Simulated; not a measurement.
GeH2O2 (charge −1): geometry relaxation

System: GeH2O2, charge −1, multiplicity 2.
Method: wB97X-V/def2-SVP, UKS.

The geometry comes from this level: PBE0-D4/def2-TZVP. Figures and captions count atoms from 1; the log counts them from 0 in places.

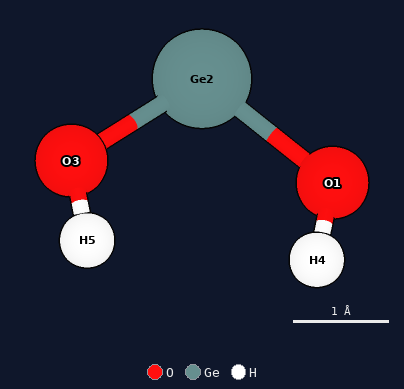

The starting structure (ball-and-stick view, seen at a tilt; atoms are numbered from 1 in the order of the input). Sticks mark near contacts. Bond lengths as drawn: Ge–O 1.79 Å and H–O 0.96 Å.

Input
```yaml
crystal:
  periodic: [false, false, false]
  atoms:
    - {symbol: O, position_ang: [-1.341000, -0.099500, -0.377400]}
    - {symbol: Ge, position_ang: [-0.316400, -0.895800, 0.855300]}
    - {symbol: O, position_ang: [1.281900, -0.142300, 0.570200]}
    - {symbol: H, position_ang: [-0.940900, 0.550800, -0.961500]}
    - {symbol: H, position_ang: [1.366400, 0.513200, -0.127900]}
basis:
  gaussian: {orbitals: def2-SVP}
total_charge: -1
magnetization: {spin_polarized: true, initial_magnetization: 1}
hamiltonian: {xc: {name: wB97X-V}}
relax: {}
```

Machine: 1 thread of Arm Neoverse V2, 24 GiB of memory available, shared host.

Run as:
```bash
dft run in.yaml --threads 1 --pin off --max-ram 3480MiB --events-out events.jsonl --progress --plain --runs-dir runs
```

What the program printed
```
The last accepted step is kept in runs//last_step.txt (removed where the run ends without a failure and the disk answers)
Functional definition: wB97X-V
  name "wB97X-V"
  parameter omega = 0.3/bohr
  parameter cx = 0.167
  parameter cx1 = 0.603
  parameter cx2 = 1.194
  parameter css0 = 0.556
  parameter css1 = -0.257
  parameter cos0 = 1.219
  parameter cos1 = -1.850
  parameter b = 6.0
  parameter c = 0.01
  exchange = spin_sum(e_x_unif_sr(omega)*poly(b97_u_x, 1 - cx, cx1, cx2)) + cx*exact_x_sr(omega) + exact_x_lr(omega)
  correlation = spin_sum(e_c_pw_same_spin*poly(b97_u_same, css0, css1))
      + integral(e_c_pw_opposite_spin*poly(b97_u_opposite, cos0, cos1)) + vv10(b, c)
727 factors; integrals over basis functions are off by at most 2.3e-4 eV
184 factors; integrals over basis functions are off by at most 7.6e-7 eV
mean field evaluation 1: about -60626.7971 eV, gradient 1.8e1 eV
mean field evaluation 2: about -60627.3926 eV, gradient 1.5e1 eV
mean field evaluation 4: about -60628.0033 eV, gradient 4.2e-1 eV
mean field evaluation 8: about -60628.0132 eV, gradient 1.7e-2 eV
mean field evaluation 16: about -60628.0133 eV, gradient 1.5e-5 eV
mean field -60628.01325040 eV, -2228.0383918089 hartree, gradient 1.5e-5 eV, S^2 0.754539; 0 other end points of the search recorded, 0 dependent functions left out
the calculation of the forces begins
reference -60628.01324957 eV, -2228.0383917784 hartree; 26, 25 occupied and 44, 45 virtual orbitals, 727 factors
relax step   1: F+E_penalty+E_count = -60628.01325040 eV  Δ(F+E_penalty+E_count) = +0.000e0 eV  max|allowed force component| = 1.985e0 eV/Å  Δτ_max = 0.0000 Å  (33 SCF iters, accepted)
these checks for a lower state are left out or cut short: starts, cluster_reference, orbital_swaps, neighbouring_geometries, increment
727 factors; integrals over basis functions are off by at most 2.3e-4 eV
184 factors; integrals over basis functions are off by at most 7.5e-7 eV
mean field -60628.19334417 eV, -2228.0450101326 hartree, gradient 1.0e-5 eV, S^2 0.754271; 0 other end points of the search recorded, 0 dependent functions left out
[... from here on the field's lines of each further geometry are left out, up to the last ...]
relax step   2: F+E_penalty+E_count = -60628.19334417 eV  Δ(F+E_penalty+E_count) = -1.801e-1 eV  max|allowed force component| = 1.190e0 eV/Å  Δτ_max = 0.0977 Å  (36 SCF iters, accepted)
relax step   3: F+E_penalty+E_count = -60628.27886398 eV  Δ(F+E_penalty+E_count) = -8.552e-2 eV  max|allowed force component| = 2.257e-1 eV/Å  Δτ_max = 0.0427 Å  (37 SCF iters, accepted)
relax step   4: F+E_penalty+E_count = -60628.28902731 eV  Δ(F+E_penalty+E_count) = -1.016e-2 eV  max|allowed force component| = 2.050e-1 eV/Å  Δτ_max = 0.0687 Å  (33 SCF iters, accepted)
relax step   5: F+E_penalty+E_count = -60628.29113835 eV  Δ(F+E_penalty+E_count) = -2.111e-3 eV  max|allowed force component| = 8.529e-2 eV/Å  Δτ_max = 0.0096 Å  (34 SCF iters, accepted)
relax step   6: F+E_penalty+E_count = -60628.29224718 eV  Δ(F+E_penalty+E_count) = -1.109e-3 eV  max|allowed force component| = 1.233e-1 eV/Å  Δτ_max = 0.0297 Å  (35 SCF iters, accepted)
relax step   7: F+E_penalty+E_count = -60628.29735456 eV  Δ(F+E_penalty+E_count) = -5.107e-3 eV  max|allowed force component| = 9.863e-2 eV/Å  Δτ_max = 0.0355 Å  (34 SCF iters, accepted)
relax step   8: F+E_penalty+E_count = -60628.33954156 eV  Δ(F+E_penalty+E_count) = -4.219e-2 eV  max|allowed force component| = 4.201e-1 eV/Å  Δτ_max = 0.1315 Å  (41 SCF iters, accepted)
relax step   9: F+E_penalty+E_count = -60628.34752278 eV  Δ(F+E_penalty+E_count) = -7.981e-3 eV  max|allowed force component| = 1.537e0 eV/Å  Δτ_max = 0.1825 Å  (39 SCF iters, accepted)
relax step  10: F+E_penalty+E_count = -60628.41278832 eV  Δ(F+E_penalty+E_count) = -6.527e-2 eV  max|allowed force component| = 4.987e-1 eV/Å  Δτ_max = 0.2000 Å  (39 SCF iters, accepted)
relax step  11: F+E_penalty+E_count = -60628.43407945 eV  Δ(F+E_penalty+E_count) = -2.129e-2 eV  max|allowed force component| = 2.879e-1 eV/Å  Δτ_max = 0.0571 Å  (35 SCF iters, accepted)
relax step  12: F+E_penalty+E_count = -60628.43699561 eV  Δ(F+E_penalty+E_count) = -2.916e-3 eV  max|allowed force component| = 4.478e-2 eV/Å  Δτ_max = 0.0488 Å  (34 SCF iters, accepted)
relax step  13: F+E_penalty+E_count = -60628.43720989 eV  Δ(F+E_penalty+E_count) = -2.143e-4 eV  max|allowed force component| = 7.300e-3 eV/Å  Δτ_max = 0.0093 Å  (34 SCF iters, accepted)
relax step  14: F+E_penalty+E_count = -60628.43723290 eV  Δ(F+E_penalty+E_count) = -2.300e-5 eV  max|allowed force component| = 3.642e-3 eV/Å  Δτ_max = 0.0045 Å  (32 SCF iters, accepted)
relax step  15: F+E_penalty+E_count = -60628.43723664 eV  Δ(F+E_penalty+E_count) = -3.747e-6 eV  max|allowed force component| = 2.053e-3 eV/Å  Δτ_max = 0.0009 Å  (27 SCF iters, accepted)
relax step  16: F+E_penalty+E_count = -60628.43725675 eV  Δ(F+E_penalty+E_count) = -2.011e-5 eV  max|allowed force component| = 9.104e-3 eV/Å  Δτ_max = 0.0047 Å  (32 SCF iters, accepted)
relax step  17: F+E_penalty+E_count = -60628.43737088 eV  Δ(F+E_penalty+E_count) = -1.141e-4 eV  max|allowed force component| = 6.972e-2 eV/Å  Δτ_max = 0.0341 Å  (33 SCF iters, accepted)
relax step  18: F+E_penalty+E_count = -60628.43747989 eV  Δ(F+E_penalty+E_count) = -1.090e-4 eV  max|allowed force component| = 6.340e-2 eV/Å  Δτ_max = 0.0048 Å  (33 SCF iters, accepted)
relax step  19: F+E_penalty+E_count = -60628.43832590 eV  Δ(F+E_penalty+E_count) = -8.460e-4 eV  max|allowed force component| = 1.002e-2 eV/Å  Δτ_max = 0.0460 Å  (36 SCF iters, accepted)
relax step  20: F+E_penalty+E_count = -60628.24327778 eV  Δ(F+E_penalty+E_count) = +1.950e-1 eV  max|allowed force component| = 2.823e0 eV/Å  Δτ_max = 0.1971 Å  (43 SCF iters, rejected (line search))
the calculation of the forces begins
reference -60628.43913186 eV, -2228.0540426640 hartree; 26, 25 occupied and 44, 45 virtual orbitals, 727 factors
relax step  21: F+E_penalty+E_count = -60628.43913267 eV  Δ(F+E_penalty+E_count) = -8.068e-4 eV  max|allowed force component| = 8.183e-3 eV/Å  Δτ_max = 0.0442 Å  (35 SCF iters, accepted)
```

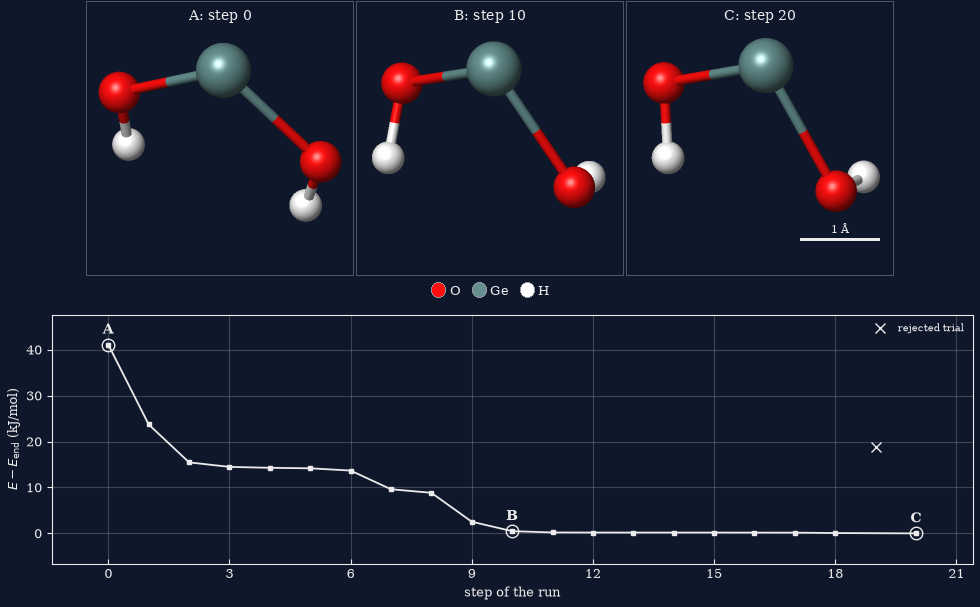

Frames of the relaxation (ball-and-stick view, seen at a tilt) above the curves, on which the letters mark them (the first geometry is step 0 here and step 1 in the log).

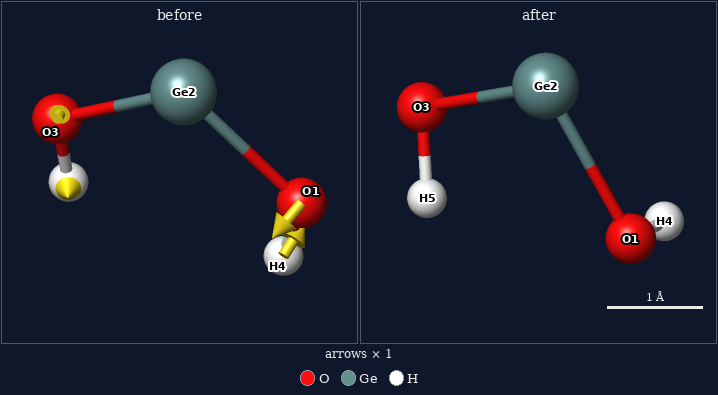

Before (left) and after (right) the relaxation, at one scale (ball-and-stick view, seen at a tilt). The yellow arrows give the displacements, at true length. The energy falls by 41.1 kJ/mol in 20 geometry steps. The largest force component goes from 2 to 0.0082 eV/Å. The line search rejected the trial step at point 19 (counted from 0) and went back. O1 moves most after the best rigid fit: 0.49 Å. By element the largest moves are O 0.49 Å, H 0.44 Å, Ge 0.07 Å. Among the contacts that change: O1–Ge2 1.790 → 1.905 Å, Ge2–O3 1.790 → 1.892 Å, O1–H4 0.961 → 0.966 Å. Among the angles that change: Ge2–O3–H5 118.8° → 100.6°, Ge2–O1–H4 118.8° → 104.6°, O1–Ge2–O3 102.4° → 92.1°. (Atoms are counted from 1 in the order of the input.)

```
727 factors; integrals over basis functions are off by at most 3.2e-4 eV
184 factors; integrals over basis functions are off by at most 6.6e-7 eV
mean field -60628.43913267 eV, -2228.0540426935 hartree, gradient 2.6e-5 eV, S^2 0.754175; 1 other end points of the search recorded, 0 dependent functions left out
the calculation of the forces begins
reference -60628.43913186 eV, -2228.0540426640 hartree; 26, 25 occupied and 44, 45 virtual orbitals, 727 factors
Total energy: -60628.43913186 eV, -2228.0540426640 hartree
Atom 0 at    -1.218279     0.299424    -0.263711 Å, force     0.006016     0.008015     0.006304 eV/Å
Atom 1 at    -0.296004    -0.967200     0.820284 Å, force     0.001429    -0.005648    -0.000037 eV/Å
Atom 2 at     1.383995    -0.201018     0.407576 Å, force    -0.001275    -0.002374     0.004070 eV/Å
Atom 3 at    -0.934570     0.100358    -1.164933 Å, force    -0.003869    -0.004909    -0.008183 eV/Å
Atom 4 at     1.114859     0.694835     0.159484 Å, force    -0.002301     0.004917    -0.002154 eV/Å
Dipole moment:    -0.034428     0.101935    -0.257171 e Å
```

Trajectory as extended XYZ (Å, eV, eV/Å), 21 frames, from step=1 to step=21
```
5
Properties=species:S:1:pos:R:3:forces:R:3 step=1 energy=-60628.01325
O    -1.3410   -0.0995   -0.3774   -1.3022   0.9470  -1.4930
Ge   -0.3164   -0.8958    0.8553   -0.7335  -1.9848   1.9429
O     1.2819   -0.1423    0.5702    1.9815   0.8932  -0.3065
H    -0.9409    0.5508   -0.9615    0.2387   0.0690   0.0045
H     1.3664    0.5132   -0.1279   -0.1845   0.0755  -0.1479
5
Properties=species:S:1:pos:R:3:forces:R:3 step=2 energy=-60628.19334
O    -1.3148   -0.0826   -0.3866   -0.8176   0.5218  -0.8556
Ge   -0.3357   -0.9483    0.9064   -0.2570  -0.6980   0.6811
O     1.2681   -0.1247    0.5465    1.1899   0.4889  -0.1303
H    -0.8464    0.5583   -0.9377    0.1468  -0.1596   0.2262
H     1.2788    0.5237   -0.1699   -0.2621  -0.1530   0.0786
5
Properties=species:S:1:pos:R:3:forces:R:3 step=3 energy=-60628.27886
O    -1.3475   -0.0701   -0.4102   -0.0400   0.1938  -0.2257
Ge   -0.3410   -0.9638    0.9204    0.0142   0.0355  -0.0376
O     1.3088   -0.1136    0.5494    0.1805   0.1901  -0.1462
H    -0.8078    0.5535   -0.9201   -0.0245  -0.2106   0.2238
H     1.2376    0.5203   -0.1809   -0.1303  -0.2088   0.1857
5
Properties=species:S:1:pos:R:3:forces:R:3 step=4 energy=-60628.28903
O    -1.3389   -0.0594   -0.4172    0.1326   0.1223  -0.0877
Ge   -0.3432   -0.9707    0.9261    0.0466   0.1235  -0.1234
O     1.3070   -0.1030    0.5383   -0.0422   0.1249  -0.1511
H    -0.7462    0.5452   -0.8909   -0.1343  -0.1844   0.1572
H     1.1712    0.5144   -0.1976   -0.0026  -0.1863   0.2050
5
Properties=species:S:1:pos:R:3:forces:R:3 step=5 energy=-60628.29114
O    -1.3441   -0.0579   -0.4184    0.0853   0.0538  -0.0249
Ge   -0.3405   -0.9647    0.9191    0.0054   0.0109  -0.0145
O     1.3120   -0.1024    0.5401   -0.0478   0.0550  -0.0737
H    -0.7474    0.5406   -0.8881   -0.0551  -0.0600   0.0438
H     1.1700    0.5108   -0.1939    0.0122  -0.0597   0.0693
5
Properties=species:S:1:pos:R:3:forces:R:3 step=6 energy=-60628.29225
O    -1.3480   -0.0396   -0.4042   -0.0888  -0.0850   0.1233
Ge   -0.3399   -0.9658    0.9153    0.0091   0.0020  -0.0085
O     1.3158   -0.1127    0.5298   -0.0244  -0.0461   0.0207
H    -0.7458    0.5172   -0.9063    0.1217   0.0799  -0.1142
H     1.1679    0.5273   -0.1760   -0.0176   0.0492  -0.0213
5
Properties=species:S:1:pos:R:3:forces:R:3 step=7 energy=-60628.29736
O    -1.3481   -0.0202   -0.3861    0.0500   0.0939  -0.0213
Ge   -0.3395   -0.9677    0.9155   -0.0013  -0.0140   0.0035
O     1.3165   -0.1278    0.5130   -0.0009   0.0294  -0.0780
H    -0.7323    0.4921   -0.9275   -0.0438  -0.0986   0.0080
H     1.1534    0.5501   -0.1562   -0.0040  -0.0107   0.0878
5
Properties=species:S:1:pos:R:3:forces:R:3 step=8 energy=-60628.33954
O    -1.3387    0.0662   -0.3360   -0.2605  -0.0903   0.4201
Ge   -0.3394   -0.9701    0.9120    0.0438   0.1145  -0.1128
O     1.3246   -0.1732    0.4369    0.0437  -0.3926   0.1260
H    -0.7210    0.3804   -0.9960    0.2995   0.0045  -0.3793
H     1.1244    0.6231   -0.0582   -0.1265   0.3638  -0.0539
5
Properties=species:S:1:pos:R:3:forces:R:3 step=9 energy=-60628.34752
O    -1.3362    0.1509   -0.2781    0.9535   0.2962  -1.4000
Ge   -0.3318   -0.9517    0.8945   -0.0092  -0.0131   0.0135
O     1.3402   -0.2353    0.3597   -0.2447   1.5368  -0.5586
H    -0.7808    0.2495   -1.1083   -0.9109  -0.2959   1.3942
H     1.1586    0.7130    0.0909    0.2112  -1.5240   0.5509
5
Properties=species:S:1:pos:R:3:forces:R:3 step=10 energy=-60628.41279
O    -1.3113    0.2120   -0.2955   -0.0573  -0.1079   0.1982
Ge   -0.3249   -0.9343    0.8806    0.1778   0.4987  -0.4849
O     1.3529   -0.2241    0.2961   -0.0513  -0.1930   0.1066
H    -0.9282    0.1349   -1.1798    0.1231  -0.1092   0.1395
H     1.2616    0.7379    0.2573   -0.1923  -0.0885   0.0405
5
Properties=species:S:1:pos:R:3:forces:R:3 step=11 energy=-60628.43408
O    -1.3060    0.2221   -0.2828    0.0627   0.0490  -0.2879
Ge   -0.3181   -0.9174    0.8600   -0.0404  -0.0821   0.0794
O     1.3472   -0.2311    0.2890    0.0888   0.1780  -0.0545
H    -0.8804    0.1255   -1.1509   -0.0900   0.0110   0.2507
H     1.2073    0.7273    0.2434   -0.0212  -0.1560   0.0124
5
Properties=species:S:1:pos:R:3:forces:R:3 step=12 energy=-60628.43700
O    -1.3018    0.2201   -0.2858    0.0448   0.0023  -0.0280
Ge   -0.3210   -0.9259    0.8683   -0.0085  -0.0095   0.0109
O     1.3445   -0.2261    0.2901   -0.0161   0.0313  -0.0180
H    -0.8384    0.1364   -1.1307   -0.0188  -0.0019   0.0268
H     1.1667    0.7219    0.2169   -0.0014  -0.0222   0.0083
5
Properties=species:S:1:pos:R:3:forces:R:3 step=13 energy=-60628.43721
O    -1.2946    0.2260   -0.2852    0.0026  -0.0068   0.0073
Ge   -0.3210   -0.9265    0.8687    0.0001   0.0044  -0.0033
O     1.3416   -0.2249    0.2835   -0.0018  -0.0045   0.0056
H    -0.8349    0.1294   -1.1299   -0.0003   0.0045  -0.0055
H     1.1589    0.7225    0.2216   -0.0006   0.0024  -0.0040
5
Properties=species:S:1:pos:R:3:forces:R:3 step=14 energy=-60628.43723
O    -1.2945    0.2245   -0.2848    0.0031  -0.0006  -0.0019
Ge   -0.3211   -0.9275    0.8695   -0.0007   0.0012  -0.0016
O     1.3413   -0.2250    0.2856    0.0016   0.0029   0.0011
H    -0.8329    0.1326   -1.1291   -0.0031   0.0002   0.0024
H     1.1572    0.7219    0.2175   -0.0009  -0.0036  -0.0001
5
Properties=species:S:1:pos:R:3:forces:R:3 step=15 energy=-60628.43724
O    -1.2942    0.2247   -0.2847    0.0021   0.0008  -0.0006
Ge   -0.3209   -0.9275    0.8693   -0.0009  -0.0007  -0.0006
O     1.3417   -0.2250    0.2862    0.0015   0.0008   0.0010
H    -0.8337    0.1325   -1.1295   -0.0018  -0.0005   0.0008
H     1.1571    0.7217    0.2174   -0.0008  -0.0004  -0.0006
5
Properties=species:S:1:pos:R:3:forces:R:3 step=16 energy=-60628.43726
O    -1.2917    0.2272   -0.2837   -0.0026   0.0065   0.0019
Ge   -0.3199   -0.9285    0.8679    0.0006  -0.0066   0.0024
O     1.3439   -0.2246    0.2904    0.0006  -0.0061   0.0014
H    -0.8378    0.1316   -1.1316    0.0020  -0.0029  -0.0036
H     1.1555    0.7207    0.2158   -0.0006   0.0091  -0.0022
5
Properties=species:S:1:pos:R:3:forces:R:3 step=17 energy=-60628.43737
O    -1.2723    0.2467   -0.2761    0.0182   0.0231  -0.0697
Ge   -0.3130   -0.9372    0.8569    0.0164  -0.0330   0.0130
O     1.3589   -0.2215    0.3208   -0.0304   0.0322  -0.0002
H    -0.8658    0.1242   -1.1454   -0.0219  -0.0033   0.0605
H     1.1422    0.7142    0.2025    0.0177  -0.0190  -0.0036
5
Properties=species:S:1:pos:R:3:forces:R:3 step=18 energy=-60628.43748
O    -1.2701    0.2491   -0.2752    0.0192   0.0166  -0.0634
Ge   -0.3130   -0.9393    0.8559    0.0164  -0.0253   0.0102
O     1.3587   -0.2205    0.3232   -0.0282   0.0299   0.0008
H    -0.8644    0.1234   -1.1445   -0.0233  -0.0004   0.0542
H     1.1388    0.7137    0.1992    0.0159  -0.0209  -0.0018
5
Properties=species:S:1:pos:R:3:forces:R:3 step=19 energy=-60628.43833
O    -1.2426    0.2775   -0.2686    0.0009   0.0033   0.0079
Ge   -0.3045   -0.9549    0.8379    0.0073   0.0072  -0.0100
O     1.3720   -0.2110    0.3662   -0.0021  -0.0023   0.0077
H    -0.9018    0.1086   -1.1565   -0.0002  -0.0040  -0.0034
H     1.1269    0.7062    0.1797   -0.0058  -0.0041  -0.0022
5
Properties=species:S:1:pos:R:3:forces:R:3 step=20 energy=-60628.24328 accepted=F
O    -1.1266    0.3928   -0.2369    0.2524  -1.1313  -2.7496
Ge   -0.2665   -1.0141    0.7631    0.2359   0.2547  -0.0921
O     1.4366   -0.1761    0.5491   -1.1616   1.7296  -0.9769
H    -1.0694    0.0527   -1.2176   -0.1669   1.0040   2.8233
H     1.0760    0.6711    0.1011    0.8401  -1.8570   0.9953
5
Properties=species:S:1:pos:R:3:forces:R:3 step=21 energy=-60628.43913
O    -1.2183    0.2994   -0.2637    0.0060   0.0080   0.0063
Ge   -0.2960   -0.9672    0.8203    0.0014  -0.0056   0.0000
O     1.3840   -0.2010    0.4076   -0.0013  -0.0024   0.0041
H    -0.9346    0.1004   -1.1649   -0.0039  -0.0049  -0.0082
H     1.1149    0.6948    0.1595   -0.0023   0.0049  -0.0022
```

Results in brief

- outcome: converged
- total energy: −2228.054043 hartree
- basis functions: 70
- largest force: 0.012 eV/Å
- ⟨S²⟩: 0.754
- SCF solution under orbital rotations: stable
- wall time: 2.7 min
- peak memory: 0.27 GiB
